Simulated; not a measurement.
# Calculations on GeH4S and related structures

Part 1: Relaxation

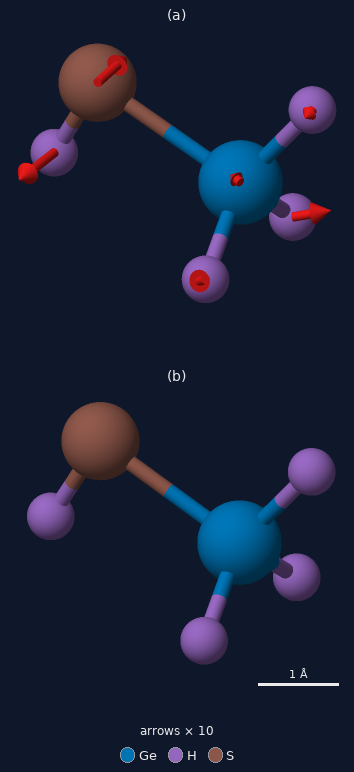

The structure of GeH$_{4}$S before (top) and after (bottom) a relaxation, at one scale. The red arrows give the displacements, magnified 10 times.

A ball-and-stick model, seen at a tilt.

It is one of the separated products of a reaction.

All numbers below come from RKS PBE0-D4/def2-TZVP.

Input file:
```yaml
crystal:
  periodic: [false, false, false]
  atoms:
    - {symbol: Ge, position_ang: [-0.939846, -0.603408, -0.760146]}
    - {symbol: H, position_ang: [-1.445686, -1.441589, -1.944971]}
    - {symbol: H, position_ang: [-0.819637, -1.463264, 0.500304]}
    - {symbol: H, position_ang: [-1.831583, 0.620829, -0.543404]}
    - {symbol: S, position_ang: [1.064482, 0.249335, -1.284883]}
    - {symbol: H, position_ang: [1.705190, -0.930190, -1.242657]}
basis:
  gaussian: {orbitals: def2-TZVP}
hamiltonian: {xc: pbe0, dispersion: d4}
relax: {f_tol: 0.005, max_steps: 200}
```

Command:
```bash
dft run in.yaml --threads 4 --pin off --events-out ev --progress --plain --max-ram 9574MiB
```

Question: Summarise the run.

Answer: Over 6 accepted moves (7 points after the start) the energy falls by 0.61 kJ/mol. The largest force component goes from 0.3 to 0.00082 eV/Å. The line search rejected the trial step at point 4 of the run, counted from 0. The forces were under the threshold at step 5 (counted from 0), but the run went on from there. The atom that moves furthest after the best rigid fit is H6 (0.098 Å). Largest moves by element: H 0.098 Å, S 0.076 Å, Ge 0.020 Å. Some distances before and after: Ge1–S5 2.241 → 2.224 Å, Ge1–H3 1.531 → 1.536 Å.

Part 2: Relaxation

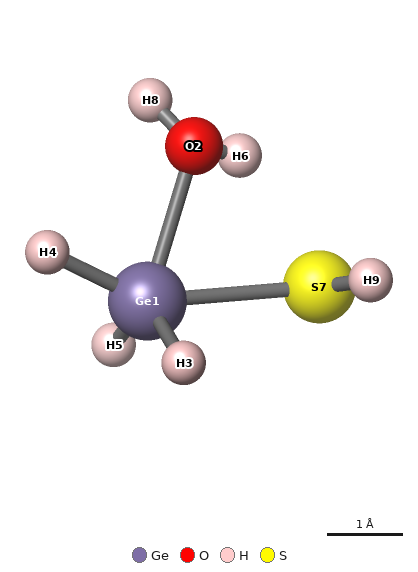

Starting structure of GeH6SO (started from a transition state, displaced along its imaginary mode). Style: ball-and-stick. Shown face on.

Theory: RKS PBE0-D4/def2-TZVP.

Input file:
```yaml
crystal:
  periodic: [false, false, false]
  atoms:
    - {symbol: Ge, position_ang: [-0.865018, -0.397415, -0.256906]}
    - {symbol: O, position_ang: [0.593722, 0.306478, 1.209352]}
    - {symbol: H, position_ang: [-0.570661, -1.762700, -0.857942]}
    - {symbol: H, position_ang: [-1.671840, -0.744103, 1.079436]}
    - {symbol: H, position_ang: [-1.771283, 0.645045, -0.911856]}
    - {symbol: H, position_ang: [0.995204, 0.725393, 0.685545]}
    - {symbol: S, position_ang: [1.085255, 0.676807, -1.453312]}
    - {symbol: H, position_ang: [0.253637, 0.904546, 1.883721]}
    - {symbol: H, position_ang: [1.950984, -0.354150, -1.378038]}
basis:
  gaussian: {orbitals: def2-TZVP}
hamiltonian: {xc: pbe0, dispersion: d4}
relax: {f_tol: 0.005, max_steps: 200}
```

Command:
```bash
dft run in.yaml --threads 4 --pin off --events-out ev --progress --plain --max-ram 9574MiB
```

> Where does the relaxation end?

After 49 accepted moves (62 points after the start) the energy has fallen by 2.741 eV. The largest force component goes from 13 to 0.0025 eV/Å. The line search rejected the trial steps at points 9, 12, 14, 17, 25, 27, 31, 35 and more of the run, counted from 0. The largest move after the best rigid fit is that of H3, 1.33 Å. Largest moves by element: H 1.33 Å, O 1.01 Å, Ge 0.56 Å, S 0.44 Å. Some distances before and after: Ge1–O2 2.185 → 3.472 Å, Ge1–S7 2.528 → 2.241 Å, O2–H6 0.782 → 0.966 Å, Ge1–H4 1.599 → 1.531 Å. Bonds break, among them: Ge1–O2 (2.18 → 3.47 Å). Bond angles that change, for instance: H4–Ge1–S7 151.3° → 109.7°, H5–Ge1–S7 88.0° → 104.5°, H3–Ge1–S7 92.6° → 108.8°. Among other motions, groups turn about Ge1–S7 by about 35°.

The structure at the end:

```xyz
9

Ge   -0.9096   -0.6729   -0.7383
O     0.5403    0.9958    1.9388
H    -1.3748   -1.5703   -1.8960
H    -0.7420   -1.4881    0.5462
H    -1.8625    0.5098   -0.5536
H     0.9925    0.9017    1.0900
S     1.0468    0.2658   -1.2960
H     0.5619    1.9355    2.1312
H     1.7474   -0.8775   -1.2221
```

After the run, drawn alike:

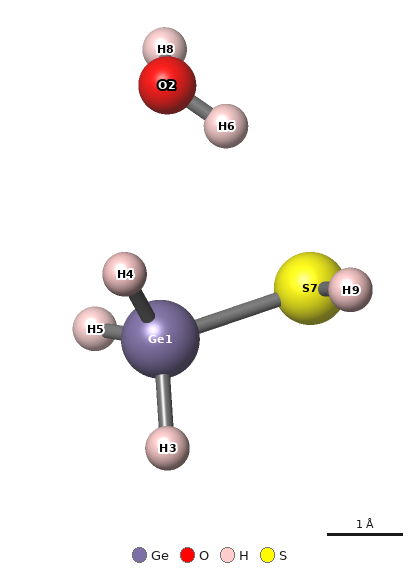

Part 3: Reaction

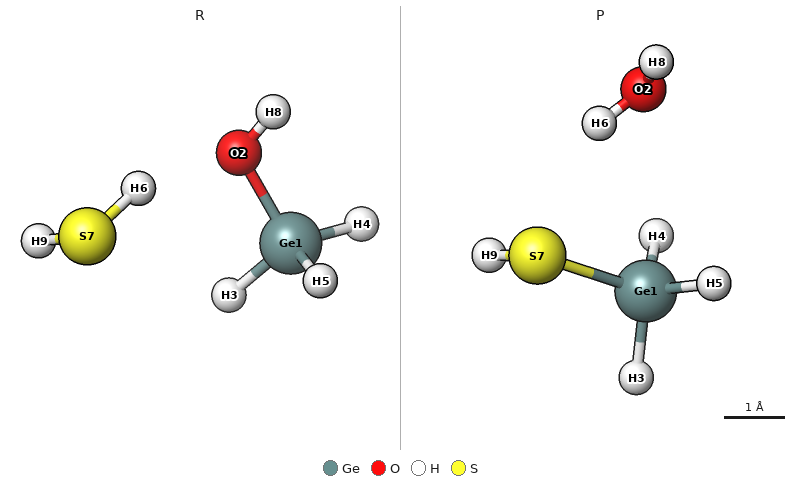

Reactant (R) and product (P) of one elementary step of GeH$_{6}$SO. Style: ball-and-stick. Shown at a tilt.

Stationary points at PBE0-D4/def2-TZVP, single-point energies with CCSD(T)/CBS, wB97X-V, wB97M-V (def2-TZVPP where no basis is named). The energies are electronic, without zero-point or thermal terms, and both ends are the minima reached downhill from the saddle, with any fragments still in contact. CCSD(T)/CBS stands for a frozen-core estimate: MP2 correlation extrapolated from def2-TZVPP and def2-QZVPP, CCSD(T) minus MP2 from the smaller set.

R:
```xyz
9

Ge   -1.2803   -0.4867    0.3078
O     0.1505    0.1642    1.1712
H    -0.7111   -1.5906   -0.5838
H    -2.2716   -1.0405    1.3480
H    -1.9404    0.6342   -0.5125
H     1.4968    0.7553   -0.3710
S     1.9806    0.9665   -1.6124
H    -0.0833    0.7878    1.8622
H     2.6589   -0.1903   -1.6097
```

P:
```xyz
9

Ge   -0.9078   -0.6788   -0.7351
O     0.5376    1.0065    1.9340
H    -1.3706   -1.5830   -1.8886
H    -0.7379   -1.4875    0.5532
H    -1.8639    0.5021   -0.5560
H     0.9901    0.9095    1.0857
S     1.0461    0.2626   -1.2973
H     0.5566    1.9471    2.1220
H     1.7498   -0.8785   -1.2180
```

Predict the saddle point between them and the barrier.

Answer. Counted by bonded pieces, R holds GeH₄O + H₂S and P holds GeH₄S + H₂O. From R over the saddle to P, bonds form: Ge1–S7 (4.05 → 2.72 → 2.24 Å), O2–H6 (2.13 → 1.08 → 0.97 Å). Bonds break: Ge1–O2 (1.79 → 1.98 → 3.47 Å), H6–S7 (1.35 → 1.82 → 2.47 Å). The saddle has one imaginary mode, 282i cm⁻¹. With CCSD(T)/CBS the barrier is 114.8 kJ/mol from R and 143.5 kJ/mol from P, and P lies 28.7 kJ/mol below R.

```
      level  barrier from R (kJ/mol)  barrier from P (kJ/mol)  P less R (kJ/mol)
CCSD(T)/CBS                    114.8                    143.5              −28.7
    wB97X-V                    113.9                    137.8              −23.8
    wB97M-V                    106.3                    133.3              −27.0
```

Against CCSD(T)/CBS, wB97X-V comes closest on the barrier from R (−0.8 kJ/mol) and wB97M-V misses most (−8.5 kJ/mol).

Saddle geometry:

```xyz
9

Ge   -0.8987   -0.3982   -0.1044
O     0.4755    0.2534    1.1693
H    -0.5301   -1.7123   -0.7891
H    -1.7686   -0.7723    1.1376
H    -1.7019    0.6619   -0.8625
H     1.0539    0.7218    0.3914
S     1.1931    0.7382   -1.4191
H     0.1733    0.8398    1.8751
H     2.0034   -0.3325   -1.3983
```

The saddle point in the same view, with dashed sticks for the bonds that form or break:

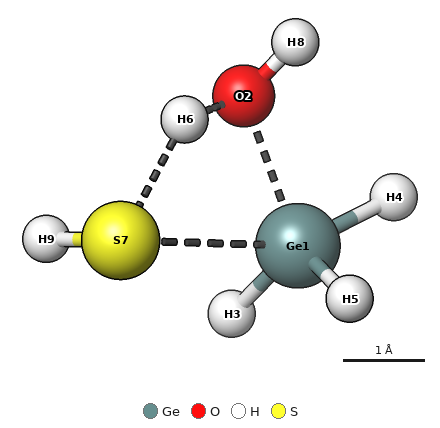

Part 4: Path

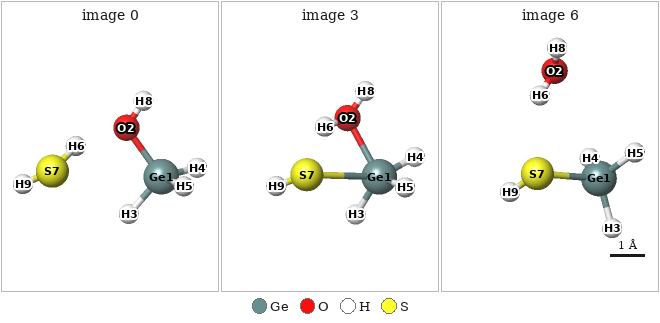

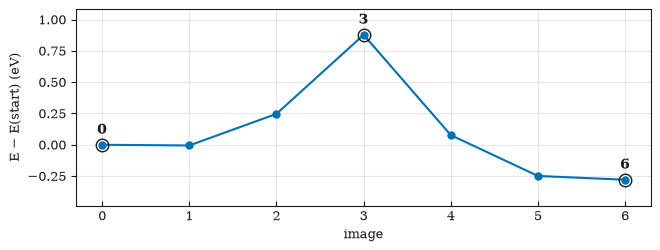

NEB run on GeH$_{6}$SO. Images are numbered from 0 (start) to 6 (end). The picture is a ball-and-stick view, seen at a tilt.

All numbers below come from RKS PBE0-D4/def2-SVP. Set-up: 5 movable images; climbing image.

### What happens along the path, and what is the barrier?

Breaking: Ge1–O2 (1.79 → 1.99 at the top → 3.47 Å), H6–S7 (1.35 → 1.80 at the top → 2.47 Å). Forming: Ge1–S7 (4.05 → 2.73 at the top → 2.24 Å), O2–H6 (2.13 → 1.09 at the top → 0.97 Å). The energy climbs by 0.88 eV to image 3 and then falls by 1.16 eV, so the end point sits at −0.28 eV. The band converged in 18 iterations. The largest component of the band force went from 3.6 to 0.038 eV/Å. The climbing image converged on the top of the path. The largest force component is 0.22 eV/Å at the start and 0.29 eV/Å at the end; unless such forces sit on atoms held in place, that end is no minimum, and the barrier measured from it can be far off.

The run took 2.6 min on 4 threads of Arm Neoverse V1, with other jobs on the host.
